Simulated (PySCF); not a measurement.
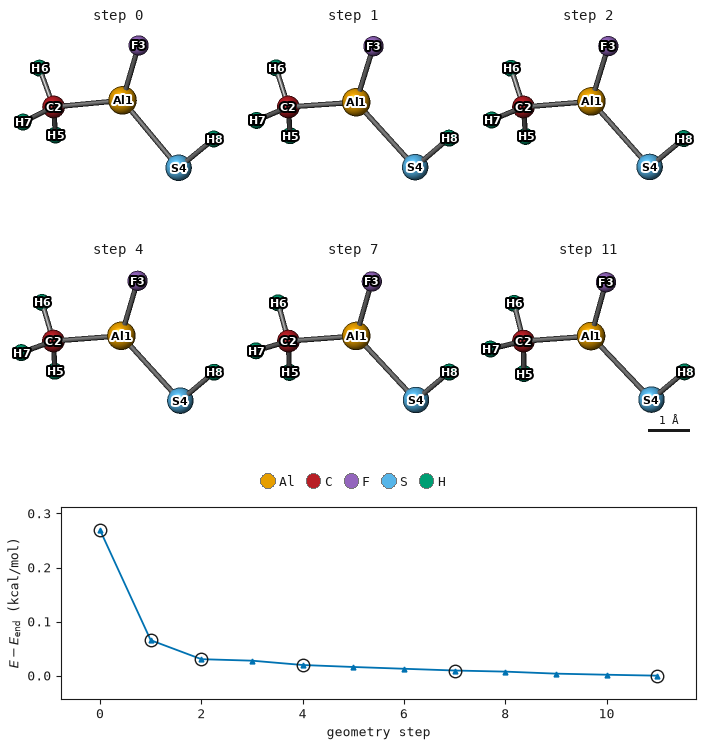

Frames of a relaxation of CH4AlFS, marked on the history of the run. Style: ball-and-stick. Shown at a tilt.

It is one of the separated products of a reaction.

Computed with RKS PBE0-D4/def2-TZVP, density fitting (PySCF 2.14.0). 

Q: Describe the path.

A: The energy falls by 0.27 kcal/mol in 11 geometry steps. The largest move after the best rigid fit is that of H7, 0.19 Å. Largest moves by element: H 0.19 Å, F 0.15 Å, S 0.14 Å, Al 0.09 Å. C stays in place. Among the contacts that change: Al1–S4 2.184 → 2.177 Å. The run took 3.7 min on 4 threads of Intel Xeon @ 2.50GHz, with other jobs on the host. From step 0 to 1: Al1 moves most (0.08 Å), energy −0.20 kcal/mol. From step 1 to 2: H5 moves most (0.03 Å), energy −0.04 kcal/mol. From step 2 to 4: H7 moves most (0.04 Å), energy −0.01 kcal/mol. From step 4 to 7: H atoms move most (0.05 Å), energy −0.01 kcal/mol. From step 7 to 11: F and H atoms move most (0.05 Å), energy −0.01 kcal/mol.
